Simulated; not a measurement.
# Geometry relaxation of SiN$_{2}$H$_{8}$ClF (part 1 of 2)

SiN$_{2}$H$_{8}$ClF, computed with RKS BHLYP/def2-SVP.

The input holds or restrains some coordinates. It belongs to a series of runs on one base structure; here: pulled along the bonds that form and break, towards end A.

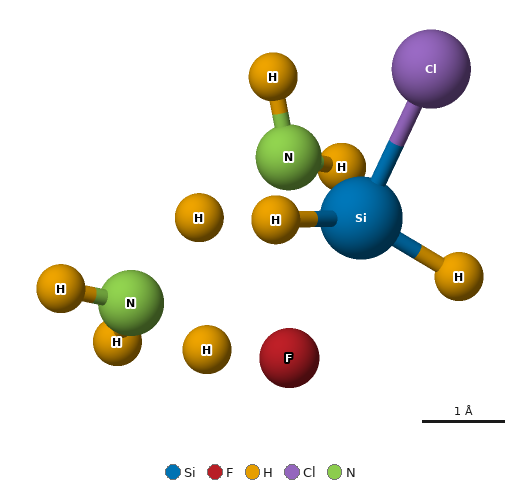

**Figure 1.** The structure as given in the input (ball-and-stick view, seen at a tilt). Bond lengths as drawn: Cl–Si 2.08 Å, H–N 1.01 Å and H–Si 1.45 Å.

Input:
```yaml
crystal:
  periodic: [false, false, false]
  atoms:
    - { symbol: Si, position_ang: [-0.5298, 0.7169, 1.3982] }
    - { symbol: F, position_ang: [-1.2408, -0.9548, 0.5575] }
    - { symbol: H, position_ang: [-1.5928, 1.3138, 0.6152] }
    - { symbol: H, position_ang: [-0.3338, -0.1629, 2.5308] }
    - { symbol: Cl, position_ang: [0.2489, 2.4732, 2.2064] }
    - { symbol: H, position_ang: [0.6208, -0.2597, -0.9885] }
    - { symbol: "N", position_ang: [1.0931, 0.4187, 0.0693] }
    - { symbol: H, position_ang: [-0.8961, -1.1657, -0.5806] }
    - { symbol: "N", position_ang: [-0.1873, -1.052, -1.7039] }
    - { symbol: H, position_ang: [1.4992, 1.312, -0.1685] }
    - { symbol: H, position_ang: [1.7931, -0.1426, 0.5326] }
    - { symbol: H, position_ang: [0.2148, -1.9148, -2.0294] }
    - { symbol: H, position_ang: [-0.6894, -0.582, -2.4389] }
basis:
  gaussian: { orbitals: def2-SVP }
hamiltonian:
  xc: { name: BHLYP }
relax:
  f_tol: 0.15
  max_steps: 25
  restrain:
    - { distance: [0, 6], at: 3.12, k: 30.0 }
    - { distance: [5, 8], at: 2.32, k: 30.0 }
    - { distance: [7, 1], at: 2.18, k: 30.0 }
    - { distance: [0, 1], at: 1.68, k: 30.0 }
    - { distance: [5, 6], at: 1.02, k: 30.0 }
    - { distance: [7, 8], at: 1.02, k: 30.0 }
```

Hardware: 2 threads of Arm Neoverse V2, 24 GiB of memory available, shared host.

Launch command:
```bash
dft run input.yaml --threads 2 --pin off --max-ram 3072MiB --backend cpu --events-out ev --progress --plain --runs-dir out
```

The program's output:
```
The last accepted step is kept in [file] (removed where the run ends without a failure and the disk answers)
Engine: dft, aarch64-unknown-linux-gnu
Functional definition: BHLYP
  parameter a = 0.5
  exchange = (1 - a)*b88_x + a*exact_x
  correlation = lyp_c
1246 factors; integrals over basis functions are off by at most 3.4e-4 eV
mean field evaluation 1: about -26209.2594 eV, gradient 5.5e1 eV
mean field evaluation 2: about -26209.3458 eV, gradient 5.4e1 eV
mean field evaluation 4: about -26214.9834 eV, gradient 1.8e0 eV
mean field evaluation 8: about -26215.0264 eV, gradient 1.2e-1 eV
mean field evaluation 16: about -26215.0264 eV, gradient 1.6e-5 eV
mean field -26215.02640882 eV, -963.3844513410 hartree, gradient 1.6e-5 eV, S^2 0.000000; 0 other end points of the search recorded, 0 dependent functions left out
the calculation of the forces begins
reference -26215.02659147 eV, -963.3844580531 hartree; 31, 31 occupied and 87, 87 virtual orbitals, 1246 factors
relax step   1: F+E_penalty+E_count = -26215.02640882 eV  Δ(F+E_penalty+E_count) = +0.000e0 eV  max|allowed force component| = 2.965e0 eV/Å  E_restraint = 48.24262457 eV  max|allowed force component, restraints' pulls added| = 3.716e1 eV/Å  Δτ_max = 0.0000 Å  (27 SCF iters, accepted)
  distance Si 0 - N 6 = 2.1187 Å
  distance H 5 - N 8 = 1.3389 Å
  distance H 7 - F 1 = 1.2077 Å
  distance Si 0 - F 1 = 2.0017 Å
  distance H 5 - N 6 = 1.3425 Å
  distance H 7 - N 8 = 1.3331 Å
these checks for a lower state are left out or cut short: starts, cluster_reference, orbital_swaps, neighbouring_geometries, increment
1246 factors; integrals over basis functions are off by at most 5.5e-4 eV
mean field -26214.88007507 eV, -963.3790736750 hartree, gradient 1.3e-5 eV, S^2 0.000000; 0 other end points of the search recorded, 0 dependent functions left out
[... from here on the field's lines of each further geometry are left out, up to the last ...]
relax step   2: F+E_penalty+E_count = -26214.88007507 eV  Δ(F+E_penalty+E_count) = +1.463e-1 eV  max|allowed force component| = 3.285e0 eV/Å  E_restraint = 18.60951684 eV  max|allowed force component, restraints' pulls added| = 2.369e1 eV/Å  Δτ_max = 0.1948 Å  (35 SCF iters, accepted)
relax step   3: F+E_penalty+E_count = -26214.30588944 eV  Δ(F+E_penalty+E_count) = +5.742e-1 eV  max|allowed force component| = 5.259e0 eV/Å  E_restraint = 4.26536214 eV  max|allowed force component, restraints' pulls added| = 1.024e1 eV/Å  Δτ_max = 0.1947 Å  (35 SCF iters, accepted)
relax step   4: F+E_penalty+E_count = -26214.39287123 eV  Δ(F+E_penalty+E_count) = -8.698e-2 eV  max|allowed force component| = 1.613e0 eV/Å  E_restraint = 0.31217008 eV  max|allowed force component, restraints' pulls added| = 3.159e0 eV/Å  Δτ_max = 0.1953 Å  (31 SCF iters, accepted)
relax step   5: F+E_penalty+E_count = -26214.82840260 eV  Δ(F+E_penalty+E_count) = -4.355e-1 eV  max|allowed force component| = 1.433e0 eV/Å  E_restraint = 0.18673261 eV  max|allowed force component, restraints' pulls added| = 2.073e0 eV/Å  Δτ_max = 0.2000 Å  (29 SCF iters, accepted)
relax step   6: F+E_penalty+E_count = -26215.12015558 eV  Δ(F+E_penalty+E_count) = -2.918e-1 eV  max|allowed force component| = 1.061e0 eV/Å  E_restraint = 0.03431291 eV  max|allowed force component, restraints' pulls added| = 1.463e0 eV/Å  Δτ_max = 0.1948 Å  (30 SCF iters, accepted)
relax step   7: F+E_penalty+E_count = -26215.53186227 eV  Δ(F+E_penalty+E_count) = -4.117e-1 eV  max|allowed force component| = 1.205e0 eV/Å  E_restraint = 0.02409165 eV  max|allowed force component, restraints' pulls added| = 1.397e0 eV/Å  Δτ_max = 0.2000 Å  (30 SCF iters, accepted)
relax step   8: F+E_penalty+E_count = -26215.91976360 eV  Δ(F+E_penalty+E_count) = -3.879e-1 eV  max|allowed force component| = 1.138e0 eV/Å  E_restraint = 0.01173855 eV  max|allowed force component, restraints' pulls added| = 9.229e-1 eV/Å  Δτ_max = 0.1949 Å  (30 SCF iters, accepted)
relax step   9: F+E_penalty+E_count = -26216.12442695 eV  Δ(F+E_penalty+E_count) = -2.047e-1 eV  max|allowed force component| = 9.514e-1 eV/Å  E_restraint = 0.00911905 eV  max|allowed force component, restraints' pulls added| = 4.851e-1 eV/Å  Δτ_max = 0.1864 Å  (29 SCF iters, accepted)
relax step  10: F+E_penalty+E_count = -26216.17120512 eV  Δ(F+E_penalty+E_count) = -4.678e-2 eV  max|allowed force component| = 8.450e-1 eV/Å  E_restraint = 0.02766251 eV  max|allowed force component, restraints' pulls added| = 1.130e0 eV/Å  Δτ_max = 0.1905 Å  (29 SCF iters, accepted)
relax step  11: F+E_penalty+E_count = -26216.25519272 eV  Δ(F+E_penalty+E_count) = -8.399e-2 eV  max|allowed force component| = 9.118e-1 eV/Å  E_restraint = 0.02405642 eV  max|allowed force component, restraints' pulls added| = 2.400e-1 eV/Å  Δτ_max = 0.1999 Å  (29 SCF iters, accepted)
relax step  12: F+E_penalty+E_count = -26216.34071949 eV  Δ(F+E_penalty+E_count) = -8.553e-2 eV  max|allowed force component| = 8.494e-1 eV/Å  E_restraint = 0.01914283 eV  max|allowed force component, restraints' pulls added| = 5.605e-1 eV/Å  Δτ_max = 0.1952 Å  (29 SCF iters, accepted)
relax step  13: F+E_penalty+E_count = -26216.42201609 eV  Δ(F+E_penalty+E_count) = -8.130e-2 eV  max|allowed force component| = 9.635e-1 eV/Å  E_restraint = 0.01239198 eV  max|allowed force component, restraints' pulls added| = 5.097e-1 eV/Å  Δτ_max = 0.1954 Å  (29 SCF iters, accepted)
relax step  14: F+E_penalty+E_count = -26216.49547869 eV  Δ(F+E_penalty+E_count) = -7.346e-2 eV  max|allowed force component| = 9.599e-1 eV/Å  E_restraint = 0.01001208 eV  max|allowed force component, restraints' pulls added| = 5.324e-1 eV/Å  Δτ_max = 0.1949 Å  (29 SCF iters, accepted)
relax step  15: F+E_penalty+E_count = -26216.57204080 eV  Δ(F+E_penalty+E_count) = -7.656e-2 eV  max|allowed force component| = 8.764e-1 eV/Å  E_restraint = 0.01383621 eV  max|allowed force component, restraints' pulls added| = 2.092e-1 eV/Å  Δτ_max = 0.2000 Å  (29 SCF iters, accepted)
relax step  16: F+E_penalty+E_count = -26216.60397077 eV  Δ(F+E_penalty+E_count) = -3.193e-2 eV  max|allowed force component| = 8.494e-1 eV/Å  E_restraint = 0.01564426 eV  max|allowed force component, restraints' pulls added| = 6.469e-2 eV/Å  Δτ_max = 0.2000 Å  (28 SCF iters, accepted)
relax step  17: F+E_penalty+E_count = -26216.59418075 eV  Δ(F+E_penalty+E_count) = +9.790e-3 eV  max|allowed force component| = 9.644e-1 eV/Å  E_restraint = 0.01398553 eV  max|allowed force component, restraints' pulls added| = 6.422e-1 eV/Å  Δτ_max = 0.1945 Å  (29 SCF iters, rejected (line search))
relax step  18: F+E_penalty+E_count = -26216.61040548 eV  Δ(F+E_penalty+E_count) = -6.435e-3 eV  max|allowed force component| = 9.076e-1 eV/Å  E_restraint = 0.01493190 eV  max|allowed force component, restraints' pulls added| = 1.543e-1 eV/Å  Δτ_max = 0.0958 Å  (30 SCF iters, accepted)
relax step  19: F+E_penalty+E_count = -26216.61101817 eV  Δ(F+E_penalty+E_count) = -6.127e-4 eV  max|allowed force component| = 9.028e-1 eV/Å  E_restraint = 0.01466158 eV  max|allowed force component, restraints' pulls added| = 2.825e-1 eV/Å  Δτ_max = 0.0990 Å  (29 SCF iters, accepted)
the calculation of the forces begins
reference -26216.62072899 eV, -963.4430415267 hartree; 31, 31 occupied and 87, 87 virtual orbitals, 1247 factors
relax step  20: F+E_penalty+E_count = -26216.62052943 eV  Δ(F+E_penalty+E_count) = -9.511e-3 eV  max|allowed force component| = 8.573e-1 eV/Å  E_restraint = 0.01733272 eV  max|allowed force component, restraints' pulls added| = 2.784e-2 eV/Å  Δτ_max = 0.0718 Å  (30 SCF iters, accepted)
  distance Si 0 - N 6 = 3.1170 Å
  distance H 5 - N 8 = 2.3242 Å
  distance H 7 - F 1 = 2.1803 Å
  distance Si 0 - F 1 = 1.6472 Å
  distance H 5 - N 6 = 1.0156 Å
  distance H 7 - N 8 = 1.0142 Å
1247 factors; integrals over basis functions are off by at most 9.1e-4 eV
mean field evaluation 160: about -26216.5812 eV, gradient 1.8e-1 eV
```

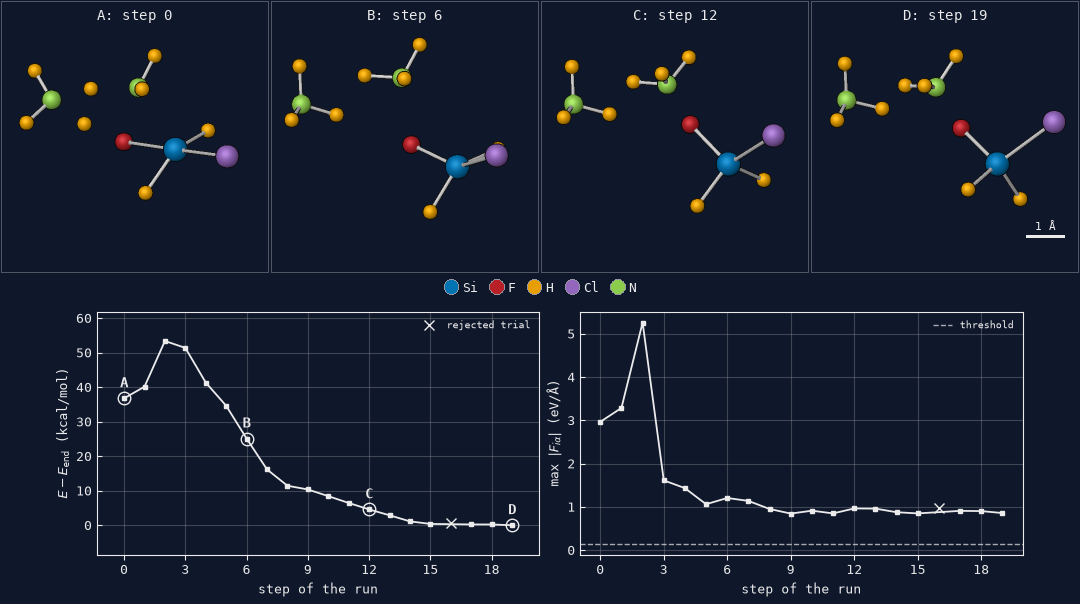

**Figure 2.** Frames of the restrained relaxation (ball-and-stick view, seen at a tilt) above the curves, on which the letters mark them (the first geometry is step 0 here and step 1 in the log).

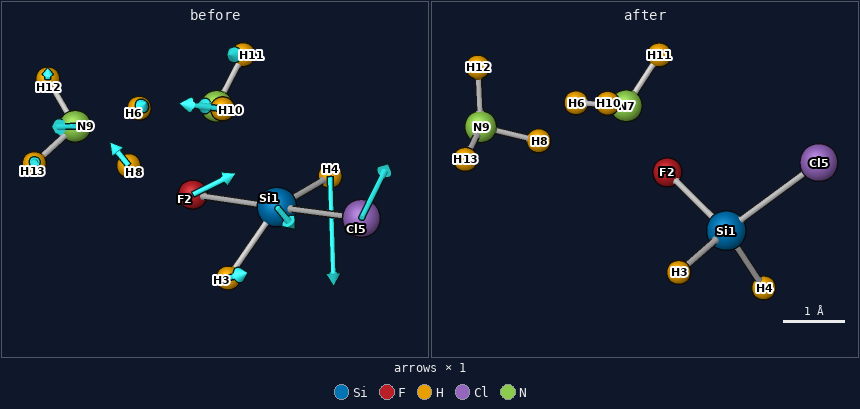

**Figure 3.** Before (left) and after (right) the restrained relaxation, at one scale (ball-and-stick view, seen at a tilt). The teal arrows give the displacements, at true length. After 19 geometry steps the energy has fallen by 36.8 kcal/mol. The largest force component goes from 3 to 0.86 eV/Å. The line search rejected the trial step at point 16 (counted from 0) and went back. The atom that moves furthest after the best rigid fit is H4 (1.85 Å). By element the largest moves are H 1.85 Å, Cl 1.49 Å, F 0.84 Å, N 0.71 Å, Si 0.60 Å. Distances before and after: Si1–F2 2.002 → 1.647 Å, H6–N7 1.342 → 1.016 Å, H8–N9 1.333 → 1.014 Å, Si1–Cl5 2.084 → 2.048 Å. New bonds form: H6–N7 (1.34 → 1.02 Å), H8–N9 (1.33 → 1.01 Å). Among the angles that change: F2–Si1–Cl5 177.8° → 109.6°, F2–Si1–H3 81.7° → 110.7°, H3–Si1–H4 140.6° → 112.1°. (Atoms are counted from 1 in the order of the input.)

```
mean field -26216.62052943 eV, -963.4430341929 hartree, gradient 1.3e-5 eV, S^2 0.000000; 1 other end points of the search recorded, 0 dependent functions left out
the calculation of the forces begins
reference -26216.62072899 eV, -963.4430415267 hartree; 31, 31 occupied and 87, 87 virtual orbitals, 1247 factors
Total energy: -26216.62072899 eV, -963.4430415267 hartree
Atom 0 at    -0.916347     0.673303     1.856163 Å, force     0.219067    -0.855557    -0.467938 eV/Å
Atom 1 at    -0.650323    -0.801223     1.171880 Å, force    -0.160737     0.857322     0.388311 eV/Å
Atom 2 at    -1.293698     1.654319     0.840405 Å, force     0.000811     0.003739    -0.000403 eV/Å
Atom 3 at    -1.992793     0.445670     2.831572 Å, force    -0.008598     0.003156     0.003671 eV/Å
Atom 4 at     0.735215     1.244981     2.923449 Å, force     0.015735    -0.005591     0.001574 eV/Å
Atom 5 at     0.831653     0.012679    -1.006920 Å, force     0.115469     0.181446     0.134379 eV/Å
Atom 6 at     1.207530     0.754474    -0.423830 Å, force    -0.126859    -0.095102    -0.020295 eV/Å
Atom 7 at    -0.626209    -1.512783    -0.888853 Å, force     0.019458    -0.028084    -0.164082 eV/Å
Atom 8 at    -0.534379    -1.647472    -1.889836 Å, force    -0.087433    -0.061072     0.124317 eV/Å
Atom 9 at     1.559411     1.479227    -1.034867 Å, force     0.003734     0.003952     0.005875 eV/Å
Atom 10 at     2.002442     0.370452     0.069700 Å, force     0.001068     0.001509    -0.000942 eV/Å
Atom 11 at     0.420516    -1.899223    -2.097665 Å, force     0.003324    -0.001222    -0.001019 eV/Å
Atom 12 at    -0.743118    -0.774304    -2.350997 Å, force     0.004960    -0.004496    -0.003449 eV/Å
Dipole moment:     0.232577     0.352910    -0.221490 e Å
```

Trajectory as extended XYZ (Å, eV, eV/Å), 17 of the 20 frames kept, from step=1 to step=20:
```
13
Properties=species:S:1:pos:R:3:forces:R:3 step=1 energy=-26215.02641
Si   -0.5298    0.7169    1.3982    2.1832  -1.3785  -2.6749
F    -1.2408   -0.9548    0.5575    0.3269   0.3959   0.1288
H    -1.5928    1.3138    0.6152   -0.4315   0.0910   0.0721
H    -0.3338   -0.1629    2.5308   -0.2648  -0.1396   0.3375
Cl    0.2489    2.4732    2.2064    0.2527   0.6660   0.3921
H     0.6208   -0.2597   -0.9885   -0.5275  -0.3885  -0.0062
N     1.0931    0.4187    0.0693   -2.5457  -0.1748   0.7500
H    -0.8961   -1.1657   -0.5806    1.1379   0.2978  -1.7595
N    -0.1873   -1.0520   -1.7039   -0.4170   0.6812   2.9648
H     1.4992    1.3120   -0.1685    0.1505   0.1273   0.1451
H     1.7931   -0.1426    0.5326    0.2022   0.0294   0.1089
H     0.2148   -1.9148   -2.0294    0.0022  -0.1369  -0.2167
H    -0.6894   -0.5820   -2.4389   -0.0691  -0.0702  -0.2420
13
Properties=species:S:1:pos:R:3:forces:R:3 step=2 energy=-26214.88008
Si   -0.6911    0.7076    1.4977    1.7454  -2.1913  -2.7880
F    -1.2634   -0.8807    0.7221    0.5062   1.4578   0.7287
H    -1.6230    1.3206    0.6123   -0.8658   0.6791  -0.1004
H    -0.3453   -0.1771    2.5563   -0.0055  -0.0978   1.2208
Cl    0.2447    2.4764    2.2124   -0.0441  -0.0456   0.0240
H     0.7475   -0.1474   -0.8923    0.9034   0.6003   1.0625
N     1.2223    0.3885   -0.0533   -3.0617  -0.3169   0.6950
H    -0.8436   -1.1905   -0.7481    1.2122  -0.2102  -3.2010
N    -0.3088   -1.1494   -1.7451   -0.6849   0.7371   3.2854
H     1.5298    1.3316   -0.1745    0.4224   0.2746  -0.2813
H     1.8281   -0.1487    0.5359    0.4870  -0.2071  -0.1161
H     0.2096   -1.9409   -2.0545   -0.1531  -0.5538  -0.2067
H    -0.7068   -0.5900   -2.4686   -0.4617  -0.1263  -0.3229
```

Run time: the BHLYP/def2-SVP relaxation behind this (13 atoms in its input) took 72 s of wall time on 2 threads of Arm Neoverse V2. The machine was shared, and the program was a development build.
